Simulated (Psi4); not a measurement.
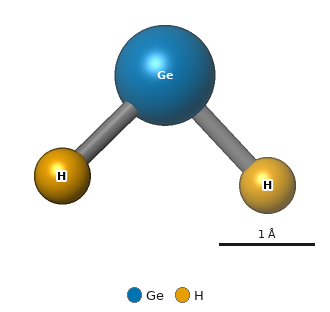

*The input geometry (ball-and-stick view, seen at a tilt). Sticks mark near contacts.*

Bond lengths as drawn: Ge–H 1.59 Å.

## Run report: GeH2, property calculation

- system: GeH2, SMILES [GeH2]
- method: MVS/aug-cc-pVTZ-DK, RKS, sfX2C (Psi4 1.11)

The geometry comes from this level: PBE0-D4/def2-TZVP.

## What the program printed
```
Psi4 1.11 release

Relativistic analytic gradients are not implemented yet, re-routing to finite differences.

   => Loading Basis Set <=

    Name: AUG-CC-PVTZ-DK
    Role: ORBITAL
    Keyword: BASIS

         ---------------------------------------------------------
                                   SCF
                              RKS Reference
                        1 Threads,   1525 MiB Core
         ---------------------------------------------------------

  ==> Geometry <==

    Molecular point group: c1
    Full point group: C1

    Geometry (in Bohr), charge = 0, multiplicity = 1:

       Center              X                  Y                   Z               Mass
    ------------   -----------------  -----------------  -----------------  -----------------
         GE          -1.077332860000     0.765528050000    -0.498320780000    73.921177761000
         H            1.479655560000     1.405200350000     0.961870600000     1.007825032230
         H           -0.402322690000    -2.170728400000    -0.463549820000     1.007825032230

  Running in c1 symmetry.

  Rotational constants: A =      6.50645  B =      0.40544  C =      0.38166 [cm^-1]
  Rotational constants: A = 195058.58499  B =  12154.91805  C =  11441.92382 [MHz]
  Nuclear repulsion =   21.473702033599345

  Charge       = 0
  Multiplicity = 1
  Electrons    = 34
  Nalpha       = 17
  Nbeta        = 17

  ==> Algorithm <==

  SCF Algorithm Type is DIRECT.
  DIIS enabled.
  MOM disabled.
  Fractional occupation disabled.
  Guess Type is SAD.
  Energy threshold   = 1.00e-06
  Density threshold  = 1.00e-06
  Integral threshold = 1.00e-12

  ==> Primary Basis <==

  Basis Set: AUG-CC-PVTZ-DK
    Blend: AUG-CC-PVTZ-DK
    Number of shells: 37
    Number of basis functions: 105
    Number of Cartesian functions: 119
    Spherical Harmonics?: true
    Max angular momentum: 3

  ==> DFT Potential <==

   => LibXC <=

    Version 7.1.2

   => Composite Functional: MGGA_MVS <=

    MGGA_MVS Meta-GGA XC Functional

    Deriv               =              1
    GGA                 =           TRUE
    Meta                =           TRUE

    Exchange Hybrid     =          FALSE
    MP2 Hybrid          =          FALSE

   => Exchange Functionals <=

    1.0000    XC_MGGA_X_MVS

   => Correlation Functionals <=

    1.0000   XC_GGA_C_REGTPSS

   => LibXC Density Thresholds  <==

    XC_GGA_C_REGTPSS:  1.00E-15
    XC_MGGA_X_MVS:  1.00E-15

   => Molecular Quadrature <=

    Radial Scheme          =       TREUTLER
    Pruning Scheme         =           NONE
    Nuclear Scheme         =       TREUTLER

    Blocking Scheme        =         OCTREE
    BS radius alpha        =              1
    Pruning alpha          =              1
    Radial Points          =             75
    Spherical Points       =            302
    Total Points           =          66836
    Total Blocks           =            563
    Max Points             =            256
    Max Functions          =            105
    Weights Tolerance      =       1.00E-15

   => Loading Basis Set <=

    Name: (AUG-CC-PVTZ-DK AUX)
    Role: DECON
    Keyword: BASIS_RELATIVISTIC

  ==> Integral Setup <==

  ==> DirectJK: Integral-Direct J/K Matrices <==

    J tasked:                  Yes
    K tasked:                   No
    wK tasked:                  No
    Integrals threads:           1
    Screening Type:           CSAM
    Screening Cutoff:        1E-12
    Incremental Fock:           No

  Cached 100.0% of DFT collocation blocks in 0.497 [GiB].

 OEINTS: Using relativistic (X2C) overlap, kinetic, and potential integrals.
         ------------------------------------------------------------
         Spin-Free X2C Integrals at the One-Electron Level (SFX2C-1e)
         ------------------------------------------------------------

  ==> X2C Options <==

    Computational Basis: AUG-CC-PVTZ-DK
    X2C Basis: (AUG-CC-PVTZ-DK AUX)
    The X2C Hamiltonian will be computed in the X2C Basis

    Comparing only 105 out of 177 elements of H_Dirac

    The 1-norm of |H_X2C - H_Dirac| is: 457.143959236491

    WARNING: The X2C and Dirac Hamiltonians have substatially different eigenvalues!
             This is probably caused by the recontraction of the basis set.

  Minimum eigenvalue in the overlap matrix is 6.1800044792E-04.
  Reciprocal condition number of the overlap matrix is 9.6247252210E-05.
    Using symmetric orthogonalization.

  ==> Pre-Iterations <==

  SCF Guess: Superposition of Atomic Densities via on-the-fly atomic UHF (no occupation information).

   -------------------------
    Irrep   Nso     Nmo
   -------------------------
     A        105     105
   -------------------------
    Total     105     105
   -------------------------

  ==> Iterations <==

                        Total Energy        Delta E     RMS |[F,P]|

   @RKS iter SAD: -2096.56596663106802   -2.09657e+03   0.00000e+00
   @RKS iter   1: -2098.71963452377668   -2.15367e+00   2.14696e-02 ADIIS/DIIS
   @RKS iter   2: -2095.44461249860706    3.27502e+00   5.07133e-02 ADIIS/DIIS
   @RKS iter   3: -2099.95432600442018   -4.50971e+00   4.72790e-03 ADIIS/DIIS
   @RKS iter   4: -2100.00998439297246   -5.56584e-02   3.60204e-04 ADIIS/DIIS
   @RKS iter   5: -2100.01099299422185   -1.00860e-03   1.72266e-04 ADIIS/DIIS
   @RKS iter   6: -2100.01128900917502   -2.96015e-04   1.26679e-05 DIIS
   @RKS iter   7: -2100.01129018598476   -1.17681e-06   3.79075e-06 DIIS
   @RKS iter   8: -2100.01129030075617   -1.14771e-07   8.50211e-07 DIIS
  Energy and wave function converged.

  ==> Post-Iterations <==

   Electrons on quadrature grid:
      Ntotal   =   33.9999954087 ; deviation = -4.591e-06

    Orbital Energies [Eh]
    ---------------------

    Doubly Occupied:

       1A   -403.366862     2A    -50.935564     3A    -44.402039
       4A    -44.397593     5A    -44.396730     6A     -6.435642
       7A     -4.415939     8A     -4.398967     9A     -4.395664
      10A     -1.118353    11A     -1.114270    12A     -1.112006
      13A     -1.101852    14A     -1.099693    15A     -0.501603
      16A     -0.300674    17A     -0.231594

    Virtual:

      18A     -0.128354    19A      0.026032    20A      0.031008
      21A      0.061074    22A      0.062211    23A      0.071309
      24A      0.091433    25A      0.104519    26A      0.112162
      27A      0.128480    28A      0.129357    29A      0.135270
      30A      0.221768    31A      0.235089    32A      0.237715
      33A      0.277848    34A      0.288647    35A      0.296551
      36A      0.303413    37A      0.319687    38A      0.357596
      39A      0.361734    40A      0.416864    41A      0.418305
      42A      0.431320    43A      0.439590    44A      0.458079
      45A      0.486056    46A      0.534402    47A      0.572447
      48A      0.608474    49A      0.618481    50A      0.618776
      51A      0.621139    52A      0.627546    53A      0.653908
      54A      0.755213    55A      0.827495    56A      0.950668
      57A      0.967169    58A      0.971851    59A      0.984137
      60A      1.072610    61A      1.078993    62A      1.122745
      63A      1.146903    64A      1.175640    65A      1.181151
      66A      1.236874    67A      1.237341    68A      1.283210
      69A      1.304487    70A      1.329695    71A      1.341240
      72A      1.354638    73A      1.361218    74A      1.369277
      75A      1.394530    76A      1.432714    77A      1.479855
      78A      1.487184    79A      1.621671    80A      1.692604
      81A      1.762295    82A      1.827536    83A      1.836491
      84A      2.060935    85A      2.118076    86A      2.282396
      87A      2.801488    88A      3.255226    89A      3.673026
      90A      3.973977    91A      4.003915    92A      4.008710
      93A      4.039516    94A      4.114968    95A      4.153148
      96A      4.218740    97A      4.274653    98A      4.350725
      99A      4.363930   100A      4.364587   101A      4.376066
     102A      4.535418   103A      4.540705   104A      5.091940
     105A      5.518035

    Final Occupation by Irrep:
              A
    DOCC [    17 ]
    NA   [    17 ]
    NB   [    17 ]

  @RKS Final Energy: -2100.01129030075617

   => Energetics <=

    Nuclear Repulsion Energy =             21.4737020335993449
    One-Electron Energy =               -2966.2827332849738013
    Two-Electron Energy =                 925.7982251559117230
    DFT Exchange-Correlation Energy =     -81.0004842052933896
    Empirical Dispersion Energy =           0.0000000000000000
    VV10 Nonlocal Energy =                  0.0000000000000000
    Total Energy =                      -2100.0112903007561727

Computation Completed

Properties will be evaluated at   0.000000,   0.000000,   0.000000 [a0]

Properties computed using the SCF density matrix

 Multipole Moments:

 ------------------------------------------------------------------------------------
     Multipole            Electronic (a.u.)      Nuclear  (a.u.)        Total (a.u.)
 ------------------------------------------------------------------------------------

 L = 1.  Multiply by 2.5417464519 to convert [e a0] to [Debye]
 Dipole X            :         33.3896944          -33.3973187           -0.0076242
 Dipole Y            :        -23.7260448           23.7313696            0.0053248
 Dipole Z            :         15.4444071          -15.4479442           -0.0035371
 Magnitude           :                                                    0.0099495

 ------------------------------------------------------------------------------------

	total time  =        194 seconds =       3.23 minutes

Properties will be evaluated at   0.000000,   0.000000,   0.000000 [a0]
OEProp: No title given, name of density matrix used for the following properties is 'SCF density'

 Electrostatic potentials at the nuclear coordinates:
 ---------------------------------------------
   Center     Electrostatic Potential (a.u.)
 ---------------------------------------------
    1 GE           -159.805162209997
    2  H            -1.114226541829
    3  H            -1.114226584835
 ---------------------------------------------

 Multipole Moments:

 ------------------------------------------------------------------------------------
     Multipole            Electronic (a.u.)      Nuclear  (a.u.)        Total (a.u.)
 ------------------------------------------------------------------------------------

 L = 1.  Multiply by 2.5417464519 to convert [e a0] to [Debye]
 Dipole X            :         33.3896944          -33.3973187           -0.0076242
 Dipole Y            :        -23.7260448           23.7313696            0.0053248
 Dipole Z            :         15.4444071          -15.4479442           -0.0035371
 Magnitude           :                                                    0.0099495

 L = 2.  Multiply by 1.3450342976 to convert [e a0^2] to [Debye ang]
 Quadrupole XX       :        -54.5616965           39.4919190          -15.0697775
 Quadrupole XY       :         24.1154518          -23.4387670            0.6766848
 Quadrupole XZ       :        -20.4833404           18.7891690           -1.6941714
 Quadrupole YY       :        -40.8474558           25.4397121          -15.4077437
 Quadrupole YZ       :          9.8101770           -9.8494515           -0.0392745
 Quadrupole ZZ       :        -21.8183033            9.0864287          -12.7318747
 Traceless XX        :        -15.4858780           14.8192324           -0.6666455
 Traceless YY        :         -1.7716373            0.7670255           -1.0046118
 Traceless ZZ        :         17.2575152          -15.5862579            1.6712573

 ------------------------------------------------------------------------------------

  Mayer Bond Indices:

  Irrep: 1 Size: 3 x 3

                 1                   2                   3

    1     0.00000000000000     1.04602886962347     1.04609815868014
    2     1.04602886962347     0.00000000000000     0.02914262667057
    3     1.04609815868014     0.02914262667057     0.00000000000000

  Atomic Valences:

 #  #
 Irrep: 1
      1:    2.092127028303610
      2:    1.075171496294042
      3:    1.075240785350705
```

## Standard output
```
E = -2100.011290301
```

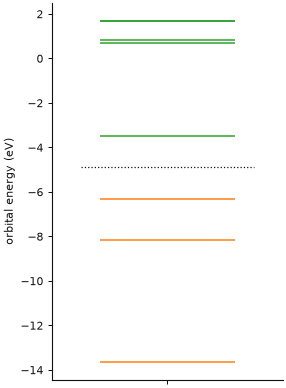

*Orbital energies near the frontier; the dotted line parts filled from empty levels, and levels within 0.02 eV of each other stand side by side.*

Highest filled −6.30 eV, lowest empty −3.49 eV, 2.81 eV apart.

This output came from the following input.

## Input (calc.py)
```python
import psi4

psi4.set_memory(1600000000)
psi4.set_num_threads(1)
psi4.set_output_file('psi4.out', False)

mol = psi4.geometry("""
Ge    -1.07733286     0.76552805    -0.49832078
H      1.47965556     1.40520035     0.96187060
H     -0.40232269    -2.17072840    -0.46354982
units bohr
no_reorient
no_com
""")

psi4.set_options({
    'basis': 'aug-cc-pVTZ-DK',
    'scf_type': 'direct',
    'df_scf_guess': False,
    'relativistic': 'x2c',
})

e, wfn = psi4.energy('mvs', return_wfn=True)
psi4.oeprop(wfn, 'QUADRUPOLE', 'ESP_AT_NUCLEI', 'MAYER_INDICES')
print('E =', round(e, 9))
```

Run as:
```bash
python calc.py
```

## Key numbers

| quantity | value |
| --- | --- |
| outcome | converged |
| total energy | −2100.011290 hartree |
| basis functions | 105 |
| HOMO | −6.30 eV |
| LUMO | −3.49 eV |
| dipole moment | 0.03 D |
| hardware | 1 thread of Intel Xeon @ 2.50GHz (Skylake/Cascade Lake), 192 GiB of memory available, shared host |
| wall time | 3.3 min |
| peak memory | 1.1 GiB |

## Notes

Settings chosen away from the usual ones: df_scf_guess set to false.
